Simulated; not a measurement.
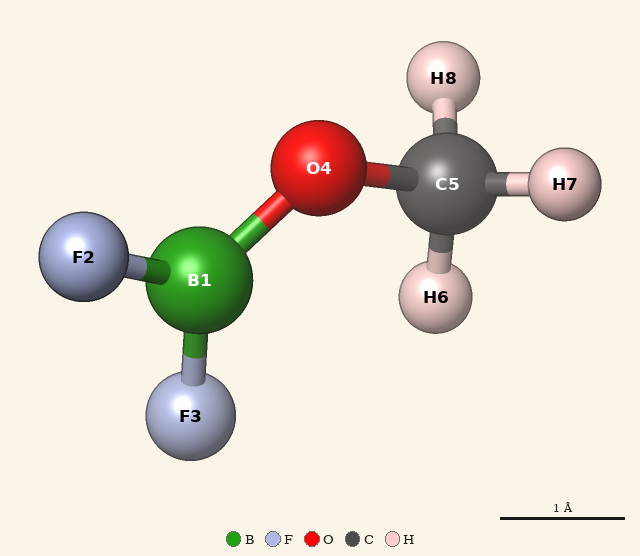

Orthographic view. Atoms fade into the background with distance from the viewer. The geometry was computed by an optimisation with PBE0-D4/def2-TZVP.

Write a Z-matrix (Å, degrees) in the order of the atom numbers, with these reference atoms: 2 to 1; 3 to 1, 2; 4 to 1, 2, 3; 5 to 4, 1, 2; 6 to 5, 4, 1; 7 to 5, 6, 4; 8 to 5, 7, 6.

```
B  
F    1   1.320
F    1   1.328   2   117.8
O    1   1.338   2   119.2   3   180.0
C    4   1.417   1   122.7   2   180.0
H    5   1.091   4   111.8   1    -0.2
H    5   1.091   6   109.4   4   120.4
H    5   1.091   7   108.9   6  -119.6
```

The PBE0-D4/def2-TZVP relaxation behind this (8 atoms in its input) took 30 s of wall time on 8 threads of Arm Neoverse V1. The host was shared, and the program was a development build.
